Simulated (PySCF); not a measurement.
# GeF2 (SMILES [F][Ge][F]) at r2SCAN/cc-pVDZ

Aim: the vertical ionisation energy of GeF2 at r2SCAN/cc-pVDZ, from 2 runs. Input form: a Python script.

The results are computed with PySCF 2.14.0.

## Step 1: The system as given

GeF2 has 3 atoms, charge 0, and is taken as a singlet. As SMILES, `[F][Ge][F]`. The shape is that of a PBE0-D4/def2-TZVP optimisation.

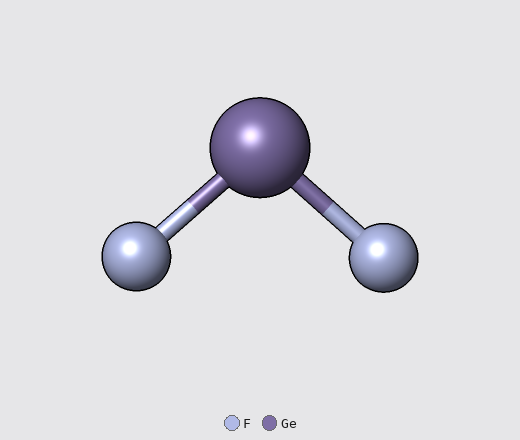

Viewed from a chosen angle; fluorine light blue, germanium purple.

## Step 2: The energy at r2SCAN/cc-pVDZ

input.py

```python
from pyscf import gto, dft

mol = gto.Mole()
mol.atom = '''
F     -0.675900    -1.101800    -0.497500
Ge     0.637500    -0.295200     0.320200
F      0.027600     1.332100     0.164100
'''
mol.basis = 'cc-pvdz'
mol.spin = 0
mol.verbose = 3
mol.max_memory = 1860
mol.build()

myscf = dft.RKS(mol, xc='r2scan')
myscf.grids.level = 5
myscf.conv_tol = 1e-10
myscf.kernel()
if not myscf.converged:
    myscf = myscf.newton().run(myscf.mo_coeff, myscf.mo_occ)

energy = myscf.e_tot
print('E(%s) = %.9f' % ('R2SCAN', energy))
```

Run with:

```sh
$ OMP_NUM_THREADS=1 python input.py
```

The log of the run:

```text
converged SCF energy = -2276.64196237873
E(R2SCAN) = -2276.641962379
```

It took 10 s on 1 thread of Arm Neoverse V1, shared host; peak memory 0.31 GiB.

## Step 3: The doublet cation at the same level

job.py

```python
from pyscf import gto, dft

mol = gto.M(
    atom='F -0.675900 -1.101800 -0.497500; Ge 0.637500 -0.295200 0.320200; F 0.027600 1.332100 0.164100',
    charge=1,
    verbose=3,
    basis='cc-pvdz',
    max_memory=1860,
    spin=1,
)

mf = dft.UKS(mol, xc='r2scan')
mf.conv_tol = 1e-10
mf.grids.level = 5
mf.kernel()
if not mf.converged:
    mf = mf.newton().run(mf.mo_coeff, mf.mo_occ)

e_tot = mf.e_tot
print('E = %.10f Eh' % e_tot)
```

Run with:

```sh
$ OMP_NUM_THREADS=1 python job.py
```

The log of the run:

```text
WARN: HOMO -0.303721655893588 >= LUMO -0.303721655893586

converged SCF energy = -2276.22277130719  <S^2> = 0.75606949  2S+1 = 2.0060603
E = -2276.2227713072 Eh
```

Run time: 22 s. Hardware: 1 thread of Arm Neoverse V1, shared host; peak memory 0.35 GiB.

## Step 4: Outcome

Level: r2SCAN/cc-pVDZ.

| quantity | value |
| --- | --- |
| singlet GeF2: total energy | -2276.64196 Eh |
| singlet GeF2: dipole moment | 2.19 D |
| singlet GeF2: HOMO energy | -7.77 eV |
| singlet GeF2: LUMO energy | -3.14 eV |
| singlet GeF2: HOMO–LUMO gap | 4.63 eV |
| doublet cation: total energy | -2276.22277 Eh |
| doublet cation: HOMO energy (highest over α and β) | -16.93 eV |
| doublet cation: LUMO energy (lowest over α and β) | -14.90 eV |
| doublet cation: ⟨S²⟩ | 0.756 |
| vertical ionisation energy (to the doublet cation) | 11.407 eV |

Removing an electron at fixed nuclei costs 11.41 eV (263 kcal/mol). The negative HOMO energy of the first species, 7.77 eV, lies 3.64 eV below that difference. Mulliken charges (singlet GeF2) run from -0.36 on F1 to +0.72 on Ge2.
